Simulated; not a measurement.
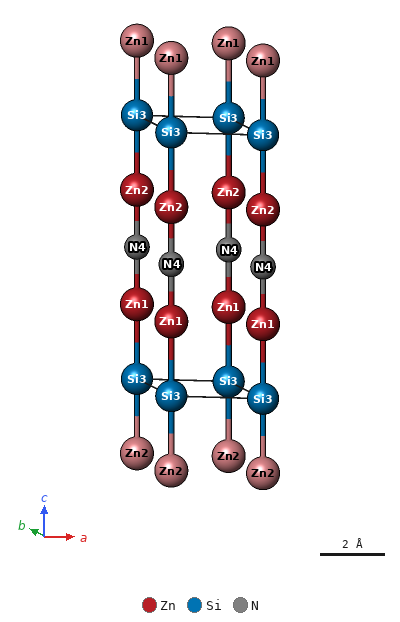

Figure 1. The structure as given in the input (ball-and-stick view of the cell of the calculation, seen slightly off an axis; neighbours outside the cell are drawn fainter; atoms are numbered from 1 in the order of the input). An atom can appear more than once, as a periodic image. Near neighbours in the periodic cell (some may lie outside the picture): Zn has 1 N at 1.85 Å and 1 Si at 2.40 Å; Si has 2 Zn at 2.40 Å; N has 2 Zn at 1.85 Å.

# Zn$_{2}$SiN: single-point calculation

System: Zn$_{2}$SiN (P6/mmm, 4 atoms in the cell).
Method: DFT, PBE, plane waves, PAW, spin-polarised.

The structure was made by a generator, so it may or may not be a known phase. Some settings of this run were made unusual or wrong on purpose. Figures and captions count atoms from 1; the log counts them from 0 in places.

What the program printed:
```
band count auto-derived: 42 (N_el = 33.0; filled up to band 17; 22 by the electrons, moments and atoms)
Engine: dft, x86_64-unknown-linux-gnu
Pseudopotentials: kind: paw
Pseudopotential: Zn, paw, valence charge 12, recommended cutoff 420 eV (normal), Zn.paw
Pseudopotential: Si, paw, valence charge 4, recommended cutoff 420 eV (normal), Si.paw
Pseudopotential: N, paw, valence charge 5, recommended cutoff 420 eV (normal), N.paw
Functional definition: PBE
  parameter kappa = 0.804
  parameter beta = 0.06672455060314922
  exchange = pbe_x(kappa = kappa, mu = beta*pi^2/3)
  correlation = pbe_c(beta = beta)
Crystal: 4 atoms, lattice volume = 63.089 Å³
Basis set: ecut = 420 eV, 1229 PW (Γ), exchange–correlation on 40×40×120 points (8 copies of the dense FFT grid, shifted against one another)
Bands: 42, of which v1, the nominal top of the filled ones, is band 17 counted from 1 (16 counted from 0)
Symmetry: 24 space group operations
Space group: P6/mmm (ITA 191), of the structure as read, at distance tolerance 4.0e-5 Å
Magnetic group: BNS 191.233 (UNI 1463), of the structure as read, at distance tolerance 4.0e-5 Å
k-points: 148 of 1944
Non-local potential: Zn, projectors of the file, l = 0: 2, l = 1: 2, l = 2: 3, l = 3: 1
Non-local potential: Si, projectors of the file, l = 0: 2, l = 1: 2, l = 2: 2
Non-local potential: N, projectors of the file, l = 0: 2, l = 1: 2, l = 2: 1
PAW form: soft (Blöchl's): semilocal exchange-correlation on the pseudo side does not see the compensation charge
PAW one-centre angular grid: Zn, 590 points (default); XC on 64 Gauss nodes
PAW one-centre angular grid: Si, 110 points (default); XC on 64 Gauss nodes
PAW one-centre angular grid: N, 110 points (default); XC on 64 Gauss nodes
Initial density: superposition of atomic densities (chi_scale 0.1, normalization cell, long waves 39 % of neutral atoms (reshape's long-wave potential 1.39 eV rms, cloud 1.93 Å wide))
Starting moments: Σ|m| = 1.04 μB on 1 of 4 sites
Initial wavefunctions: pseudopotential atomic-orbital guess
Functional: x = pbe(κ = 0.804, μ = 0.2195149727645171), c = pbe(β = 0.06672455060314922)
SCF iter   1: F=—  HF=-7666.776697 eV  |F-HF|=—  |Δ(HF+E_count)|=         —  Δρ=5.61e-2 (↑5.61e-2 ↓2.93e-2)  dr2=2.44e1  dr2_m=2.40e-1  M=0.349 μB ∫|m|=0.362 μB  β_m=0.30  ethr=3.10e-3  ⟨swp⟩=5.9  Hψ=55655  notcnv=0
preconditioner: auto → none  [metal: Δε(μ)=0.004 eV  Ē_g=20.391 eV  σ=5.000 eV  W_gap=0.00  n_scr=6 (ndim 8)  ℏωp=26.9 eV  f_vac=0.000  D(μ)=1.83/eV (n_scr^D=6)  sad-step TF]
SCF iter   2: F=—  HF=-7665.616120 eV  |F-HF|=—  |Δ(HF+E_count)|=    1.16e0  Δρ=2.90e-2 (↑2.90e-2 ↓1.79e-2)  dr2=8.08e0  dr2_m=1.48e-1  M=0.288 μB ∫|m|=0.303 μB  β_m=0.30  ethr=3.10e-3  ⟨swp⟩=2.0  Hψ=19873  notcnv=0
SCF iter   3: F=—  HF=-7665.022680 eV  |F-HF|=—  |Δ(HF+E_count)|=   5.93e-1  Δρ=2.76e-2 (↑8.07e-3 ↓2.76e-2)  dr2=1.38e0  dr2_m=1.05e-1  M=0.216 μB ∫|m|=0.235 μB  β_m=0.30  ethr=3.10e-3  ⟨swp⟩=1.1  Hψ=14093  notcnv=0
SCF iter   4: F=—  HF=-7664.905090 eV  |F-HF|=—  |Δ(HF+E_count)|=   1.18e-1  Δρ=1.32e-2 (↑1.32e-2 ↓1.02e-2)  dr2=5.77e-2  dr2_m=7.03e-2  M=0.179 μB ∫|m|=0.195 μB  β_m=0.30  ethr=3.10e-3  ⟨swp⟩=1.0  Hψ=14720  notcnv=0
SCF iter   5: F=—  HF=-7664.924684 eV  |F-HF|=—  |Δ(HF+E_count)|=   1.96e-2  Δρ=1.07e-2 (↑8.33e-3 ↓1.07e-2)  dr2=2.64e-2  dr2_m=4.70e-2  M=0.145 μB ∫|m|=0.160 μB  β_m=0.30  ethr=1.75e-4  ⟨swp⟩=1.0  Hψ=13248  notcnv=0
SCF iter   6: F=—  HF=-7664.936167 eV  |F-HF|=—  |Δ(HF+E_count)|=   1.15e-2  Δρ=7.80e-3 (↑7.80e-3 ↓7.08e-3)  dr2=3.79e-3  dr2_m=3.15e-2  M=0.118 μB ∫|m|=0.131 μB  β_m=0.30  ethr=7.99e-5  ⟨swp⟩=1.1  Hψ=13971  notcnv=0
SCF iter   7: F=—  HF=-7664.945467 eV  |F-HF|=—  |Δ(HF+E_count)|=   9.30e-3  Δρ=6.09e-3 (↑6.02e-3 ↓6.09e-3)  dr2=6.86e-4  dr2_m=2.12e-2  M=0.096 μB ∫|m|=0.108 μB  β_m=0.30  ethr=1.15e-5  ⟨swp⟩=1.0  Hψ=13224  notcnv=0
SCF iter   8: F=—  HF=-7664.951551 eV  |F-HF|=—  |Δ(HF+E_count)|=   6.08e-3  Δρ=4.98e-3 (↑4.93e-3 ↓4.98e-3)  dr2=4.12e-5  dr2_m=1.42e-2  M=0.078 μB ∫|m|=0.089 μB  β_m=0.30  ethr=2.08e-6  ⟨swp⟩=1.7  Hψ=13206  notcnv=0
Mixer restart at iter 8: flushing history
spin-set hold released at iteration 8 (site moments contracting): the magnetisation degrees of freedom join the quasi-Newton model from the next iteration; the mixer history was flushed
SCF iter   9: F=—  HF=-7664.955600 eV  |F-HF|=—  |Δ(HF+E_count)|=   4.05e-3  Δρ=4.10e-3 (↑4.10e-3 ↓4.03e-3)  dr2=5.74e-5  dr2_m=9.56e-3  M=0.064 μB ∫|m|=0.073 μB  β_m=0.50  ethr=1.25e-7  ⟨swp⟩=2.1  Hψ=19979  notcnv=0
SCF iter  10: F=—  HF=-7664.968244 eV  |F-HF|=—  |Δ(HF+E_count)|=   1.26e-2  Δρ=3.00e-3 (↑1.17e-3 ↓3.00e-3)  dr2=5.87e-2  dr2_m=7.95e-4  M=0.018 μB ∫|m|=0.022 μB  β_m=0.20  ethr=1.25e-7  ⟨swp⟩=3.3  Hψ=25842  notcnv=0  recentre
SCF iter  11: F=—  HF=-7664.961995 eV  |F-HF|=—  |Δ(HF+E_count)|=   6.25e-3  Δρ=1.99e-3 (↑1.99e-3 ↓1.85e-3)  dr2=4.86e-5  dr2_m=2.14e-3  M=0.030 μB ∫|m|=0.035 μB  β_m=0.30  ethr=1.25e-7  ⟨swp⟩=2.2  Hψ=22710  notcnv=0
SCF iter  12: F=—  HF=-7664.963749 eV  |F-HF|=—  |Δ(HF+E_count)|=   1.75e-3  Δρ=2.75e-4 (↑2.75e-4 ↓2.06e-4)  dr2=9.47e-6  dr2_m=3.09e-5  M=-0.001 μB ∫|m|=0.003 μB  β_m=0.42  ethr=1.25e-7  ⟨swp⟩=2.2  Hψ=21416  notcnv=0
SCF iter  13: F=—  HF=-7664.963765 eV  |F-HF|=—  |Δ(HF+E_count)|=   1.58e-5  Δρ=1.73e-4 (↑1.73e-4 ↓1.43e-4)  dr2=3.79e-6  dr2_m=1.39e-5  M=-0.001 μB ∫|m|=0.002 μB  β_m=0.69  ethr=2.87e-8  ⟨swp⟩=2.0  Hψ=17540  notcnv=0
SCF iter  14: F=—  HF=-7664.963785 eV  |F-HF|=—  |Δ(HF+E_count)|=   1.98e-5  Δρ=2.88e-5 (↑2.88e-5 ↓2.80e-5)  dr2=6.95e-7  dr2_m=3.90e-7  M=-0.000 μB ∫|m|=0.000 μB  β_m=0.78  ethr=1.15e-8  ⟨swp⟩=2.0  Hψ=18871  notcnv=0
SCF iter  15: F=—  HF=-7664.963785 eV  |F-HF|=—  |Δ(HF+E_count)|=   4.57e-7  Δρ=7.40e-6 (↑7.40e-6 ↓4.54e-6)  dr2=7.19e-8  dr2_m=1.21e-8  M=0.000 μB ∫|m|=0.000 μB  β_m=0.71  ethr=3.03e-10  ⟨swp⟩=3.6  Hψ=46850  notcnv=0
SCF iter  16: F=—  HF=-7664.963785 eV  |F-HF|=—  |Δ(HF+E_count)|=   4.19e-9  Δρ=3.83e-6 (↑3.12e-6 ↓3.83e-6)  dr2=1.35e-8  dr2_m=1.64e-9  M=0.000 μB ∫|m|=0.000 μB  β_m=0.66  ethr=2.18e-10  ⟨swp⟩=3.7  Hψ=27114  notcnv=0
SCF iter  17: F=—  HF=-7664.963785 eV  |F-HF|=—  |Δ(HF+E_count)|=   2.01e-9  Δρ=1.03e-6 (↑8.24e-7 ↓1.03e-6)  dr2=7.60e-10  dr2_m=1.71e-10  M=0.000 μB ∫|m|=0.000 μB  β_m=0.75  ethr=4.10e-11  ⟨swp⟩=3.0  Hψ=23931  notcnv=0
SCF iter  18: F=-7664.963785 eV  HF=-7664.963785 eV  |F-HF|=5.55e-11  |Δ(HF+E_count)|=  4.64e-11  Δρ=1.43e-7 (↑1.43e-7 ↓1.33e-7)  dr2=6.87e-11  dr2_m=6.76e-12  M=0.000 μB ∫|m|=0.000 μB  ethr=2.30e-12  ⟨swp⟩=2.7  Hψ=20394  notcnv=0
SCF 1 converged in 18 iterations: F = -7664.963785 eV  dr2 = 6.87e-11
  greatest PAW one-centre occupation: 0.970 electrons in one spin orbital (limit 2), on the Zn atom at site 1 (counted from 0), in its partial waves of l = 2
```

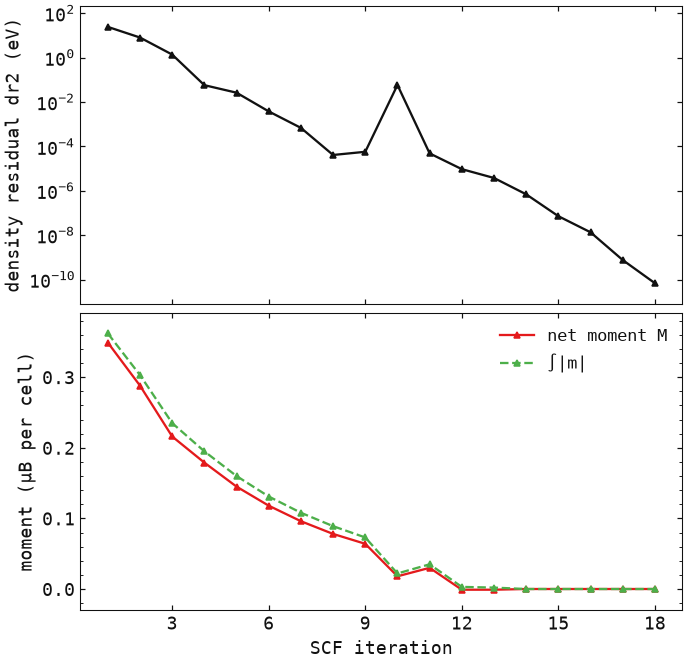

Figure 2. Convergence of the self-consistent field: density residual dr2 and magnetic moment against the SCF iteration. The residual comes down, with one marked jump up, by a factor of about 10³, at step 10. The net moment goes from 0.3 to 0.0 μB per cell, and ∫|m| falls to zero.

```
WARN: the starting moments were not kept: the SCF closed with an absolute magnetisation of 2.3e-6 μB, where they sum to 1.04 μB in size (1 site). That is at most 0.1 of that sum. Measured as dr2_m measures the in/out step, that magnetisation stands 1.6e-12 eV from none, at or under the dr2_threshold of 1.0e-7 eV: it is no larger than a step whose dr2_m would equal this threshold. The system may hold no moment; this SCF shows only that its start led to no more than that. To try another start: raise the starting moments (crystal.atoms[].spin, magnetization.per_species, magnetization.initial_magnetization, or on a non-collinear deck that types none of these the spinor_matrix: blocks that start its atoms; where the total moment is fixed, keep their sum and leave initial_magnetization as it is; typed ones take the place of any that the run laid by itself, positive ones on a crystal's lanthanoids without a Hubbard term where scf.initial_density.shell_occupations: [] is typed) or, if the notice of its spin-set hold's release reads "site moments contracting" or "site moments show no strong build", lengthen the hold (scf.mixing.spin_hold: { on: { confirm: 4 } }). Each may lead to a state that holds a moment. A second SCF, from the converged charge density, with the starting moments and any scf.initial_density.shell_occupations laid on it anew, would have followed, and was not run: the deck does not ask for one (magnetization.retry_lost_moments is false, the default). To let it run, set magnetization.retry_lost_moments: true and run the deck again, where that key's refused combinations let it; where memory then withholds it, that run's warning says so.
SCF converged after 18 iterations
Magnetization: 0.0000 μB (16.5000 up, 16.5000 down)
Absolute magnetization: 0.0000 μB (∫|ρ↑−ρ↓|, with the PAW one-centre terms)
Spin contamination: 0.0000 ħ² per cell (⟨S²⟩ above its minimum at these occupations)
Per-site moments (μB) at R_I (Å): [(3.7683052291962944e-8, 0.7616048901909689), (3.768305225769069e-8, 0.7616048901909693), (-7.173887320868353e-8, 0.9913196740584059), (7.18156506496737e-7, 0.7616048901909689)]
Free energy (F): -7664.963785 eV
Harris-Foulkes:  -7664.963785 eV  (|F-HF|=5.55e-11)
Internal energy: -7643.594764 eV  (E = F + TS)
E sigma→0 (E₀):  -7654.279275 eV
Entropy (-TS):   -21.369021 eV (-5342.255 meV/atom)
Fermi energy:    7.689852 eV
--- Per-component energies (eV) ---
  E_band       = 35.598855
  E_kinetic    = 429.431562
  E_local      = -4161.215779  (includes V_loc(G=0)·N_el)
  E_nonlocal   = 1283.803065
  E_hartree    = 1745.289825
  E_xc         = -387.754177
  E_vxc        = -224.258670  (∫ρ·V_xc dr)
  E_paw        = -4276.496411  (= ΣΔE_a)
  E_vpaw       = -782.740303  (= ΣTr[D̂ρ^β])
  E_aug_tail   = -0.000678  (compensation charges beyond the density's cutoff)
  E_ewald      = -2276.652172
  E_smearing   = -21.369021  (= −TS)
  E_closure    = 0.000000  (closes the sum)
  Σ components = -7664.963785   (vs F -7664.963785, Δ=0.00e0)
--- Forces (eV/Å), atoms counted from 1 ---
  atom   1  Zn     0.00000000    -0.00000000    -0.48976082
  atom   2  Zn    -0.00000000    -0.00000000     0.48976082
  atom   3  Si    -0.00000000     0.00000000     0.00000000
  atom   4  N      0.00000000    -0.00000000     0.00000000
  max |Σ_I F_I| component: 5.55e-17 eV/Å
--- Stress (GPa, compression-positive) ---
        8.484427      -0.000000      -0.000000
       -0.000000       8.484427      -0.000000
       -0.000000      -0.000000      27.493408
  P = ⅓ Tr σ = 14.8208 GPa (148.208 kbar)
--- Band table (eV; the first three rows and the last of 296) ---
  k-point 0 ↑: bands = ["-7.4373", "-3.0376", "-1.2155", "-0.5568", "-0.2047", "-0.2014", "-0.2014", "-0.1987", "-0.1987", "-0.0816", "-0.0816", "0.0014", "0.0014", "3.4021", "4.6836", "7.9794", "7.9794", "11.7270", "13.6725", "15.8130", "15.8130", "19.3376", "19.5532", "19.5532", "20.0946", "21.1549", "21.1549", "21.9189", "23.7381", "24.2780", "24.2780", "25.3035", "25.5353", "25.5353", "25.8715", "26.1739", "26.1739", "26.3236", "26.3236", "26.7558", "30.5720", "30.5720"]
  k-point 1 ↑: bands = ["-7.4355", "-3.0922", "-1.1196", "-0.5570", "-0.2013", "-0.2013", "-0.1988", "-0.1988", "-0.1067", "-0.0813", "-0.0813", "0.0011", "0.0011", "2.7353", "5.4296", "7.9796", "7.9796", "11.0071", "14.3298", "15.8072", "15.8072", "18.8093", "19.5535", "19.5535", "20.4437", "21.2460", "21.2460", "22.0631", "23.7582", "23.9628", "23.9628", "25.3274", "25.3841", "25.3841", "25.6740", "26.4566", "26.4566", "26.6563", "26.6563", "27.0313", "29.8107", "29.8107"]
  k-point 2 ↑: bands = ["-7.4322", "-3.1885", "-0.9670", "-0.5574", "-0.2012", "-0.2012", "-0.1989", "-0.1989", "-0.0805", "-0.0805", "0.0003", "0.0003", "0.2444", "1.7844", "6.5852", "7.9801", "7.9801", "9.8062", "15.3474", "15.7956", "15.7956", "18.0024", "19.5539", "19.5539", "20.7390", "21.4688", "21.4688", "22.4102", "23.4228", "23.4228", "23.8021", "25.2057", "25.2057", "25.3980", "25.4075", "27.0102", "27.0102", "27.2123", "27.2123", "27.4862", "28.8647", "28.8647"]
  k-point 147 ↓: bands = ["-6.0873", "-1.0962", "-0.4014", "-0.4014", "-0.2548", "-0.2548", "-0.1387", "-0.1387", "-0.1264", "-0.1264", "0.3466", "3.0621", "4.4238", "5.0491", "5.0491", "5.4803", "5.4803", "6.7364", "10.2722", "10.2722", "10.7450", "10.7450", "13.0832", "15.2073", "16.7366", "16.7366", "21.1862", "21.1862", "22.2412", "23.5774", "23.5774", "24.6858", "24.6858", "25.4015", "29.1331", "30.4902", "30.4902", "31.7278", "31.7278", "32.1544", "33.5400", "33.5400"]
```

This output came from the following input.

Input file:
```yaml
crystal:
  lattice:
    - [2.9277108621, 0.0, 0.0]
    - [-1.4638554311, 2.5354719815, 0.0]
    - [0.0, 0.0, 8.4990281903]
  atoms:
    - { symbol: Zn, position: [0.0, 0.0, 0.2827616471] }
    - { symbol: Zn, position: [0.0, 0.0, 0.7172383529] }
    - { symbol: Si, position: [0.0, 0.0, 0.0] }
    - { symbol: "N", position: [0.0, 0.0, 0.5], spin: 1.04 }
basis:
  ecutwfc: 420
kpoints:
  mp_grid: { grid: [18, 18, 6] }
hamiltonian:
  xc: pbe
scf:
  occupations: { method: gaussian, width: 5.0 }
  max_iter: 60
output:
  forces: true
  eigenvalues: true
  stress: true
magnetization:
  spin_polarized: true
```

Command:
```bash
dft run input.yaml --threads 1 --pin off --max-ram 2560MiB --backend cpu --events-out ev --progress --plain --runs-dir out
```

What the run reported:

```csv
quantity,value
outcome,converged
space group (tolerance 0.01 Å),P6/mmm (191)
electrons treated,33
free energy,−7664.9638 eV
Fermi energy,7.690 eV
gap on the k-point mesh,none (metallic)
net moment of the cell,0.00 μB
integrated absolute moment,0.00 μB
pressure,14.82 GPa
largest force (length of the vector),0.490 eV/Å
hardware,"1 thread of Intel Xeon @ 2.50GHz (Skylake/Cascade Lake), 189 GiB of memory available, shared host"
wall time,2.2 min
peak memory,0.78 GiB
```

This input holds a deliberate fault: a smearing of electronvolts (`scf.occupations`). So wide a smearing fills empty bands and washes out gaps and moments. The run converged all the same; its numbers are those of the faulty input and shouldn't be used. The program warns: some starting moments were not kept.
